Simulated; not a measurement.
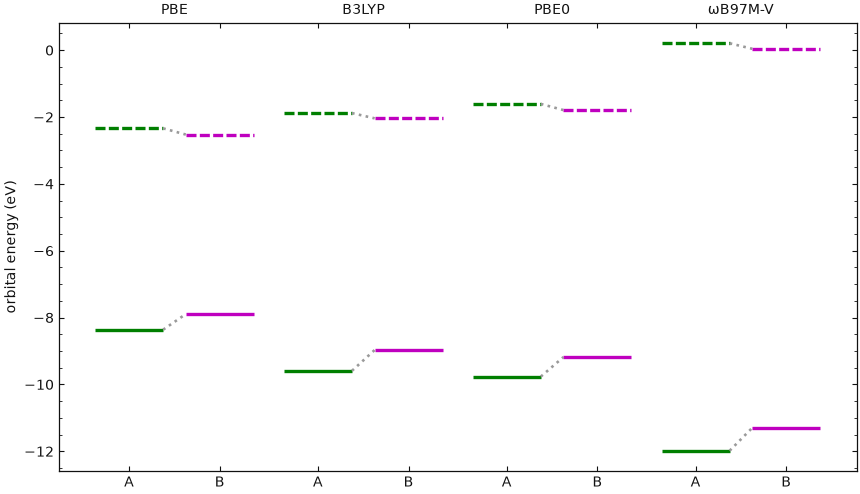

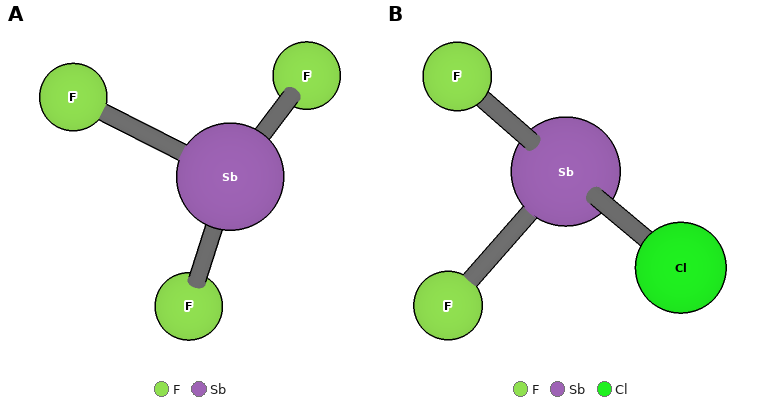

One change: A, SbF₃ (SMILES [F][Sb]([F])[F]), becomes B, SbClF₂ (SMILES [F][Sb]([F])[Cl]). F on Sb is replaced by Cl. HOMO (solid) and LUMO (dashed) computed in def2-TZVPP at PBE0-D4/def2-TZVP geometries, both minima by their frequencies, gas phase. Empty levels above zero depend strongly on the basis.

### What does the change do to HOMO and LUMO?

PBE: the HOMO rises by 0.47 eV, the LUMO falls by 0.19 eV, and the separation goes from 6.02 to 5.37 eV. B3LYP: the HOMO rises by 0.62 eV, the LUMO falls by 0.16 eV, and the separation goes from 7.71 to 6.93 eV. PBE0: the HOMO rises by 0.59 eV, the LUMO falls by 0.18 eV, and the separation goes from 8.16 to 7.39 eV. ωB97M-V: the HOMO rises by 0.69 eV, the LUMO falls by 0.17 eV, and the separation goes from 12.19 to 11.34 eV.

### Do the functionals agree on the effect?

They agree on the direction for both levels; the HOMO shift lies between 0.47 and 0.69 eV and the LUMO shift between −0.19 and −0.16 eV, while the separations themselves differ by up to 6.2 eV between functionals.

Caveats: core potentials past krypton; spin-orbit coupling is left out, and with Sb it can shift these values.
